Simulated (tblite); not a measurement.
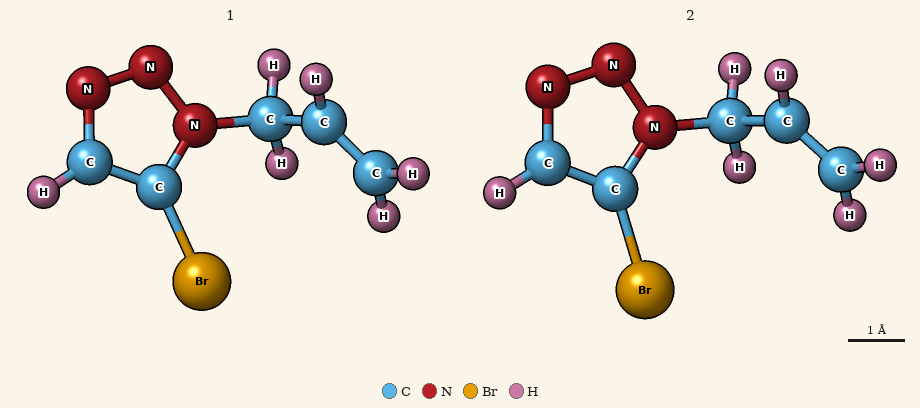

Two geometries of C$_{5}$H$_{6}$BrN$_{3}$, drawn at one scale. One is the start of a relaxation, the other its converged end. The picture is a ball-and-stick view, seen face on.

These are results of GFN2-xTB geometry optimisation, gas phase (tblite), not measurements. 

**Which one is relaxed?**

Structure 1 is the relaxed one. The Br atom moves most after the best rigid fit: 0.36 Å. By element the largest moves are Br 0.36 Å, H 0.20 Å, N 0.13 Å, C 0.11 Å. Among the contacts that change: N–N 1.328 → 1.280 Å, N–N 1.359 → 1.323 Å, Br–C 1.896 → 1.867 Å, C–N 1.368 → 1.341 Å. Bond angles that change, for instance: C–C–Br 126.6° → 132.3°, N–C–Br 128.5° → 122.8°, C–N–N 119.3° → 122.5°. Over 71 geometry steps the energy falls by 0.221 eV.

The GFN2-xTB geometry optimisation behind this (15 atoms in its input) needed 0.5 s of wall time on one thread of Arm Neoverse V1, with a peak memory of 0.23 GiB. The host was shared with other jobs.
